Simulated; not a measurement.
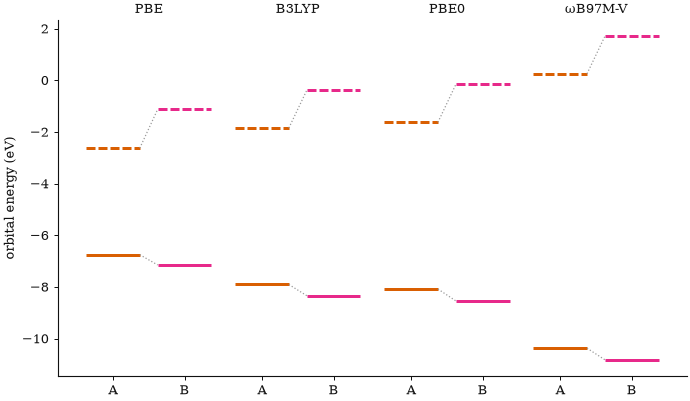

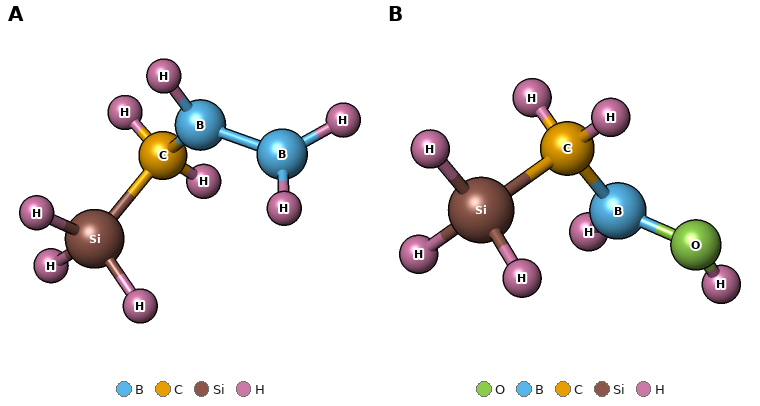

One change: A, CH₈B₂Si (SMILES BBC[SiH3]), becomes B, CH₇BOSi (SMILES OBC[SiH3]). BH₂ on B is replaced by OH. HOMO (solid) and LUMO (dashed) computed in def2-TZVPP at PBE0-D4/def2-TZVP geometries, both minima by their frequencies, gas phase. Empty levels above zero depend strongly on the basis.

What does the change do to HOMO and LUMO?

Answer. PBE: the HOMO falls by 0.40 eV, the LUMO rises by 1.50 eV, and the separation goes from 4.13 to 6.03 eV. B3LYP: the HOMO falls by 0.43 eV, the LUMO rises by 1.46 eV, and the separation goes from 6.06 to 7.95 eV. PBE0: the HOMO falls by 0.46 eV, the LUMO rises by 1.46 eV, and the separation goes from 6.46 to 8.38 eV. ωB97M-V: the HOMO falls by 0.45 eV, the LUMO rises by 1.45 eV, and the separation goes from 10.63 to 12.53 eV.

Do the functionals agree on the effect?

Answer. They agree on the direction for both levels; the HOMO shift lies between −0.46 and −0.40 eV and the LUMO shift between 1.45 and 1.50 eV, while the separations themselves differ by up to 6.5 eV between functionals.

Caveats: one conformer of each flexible molecule.
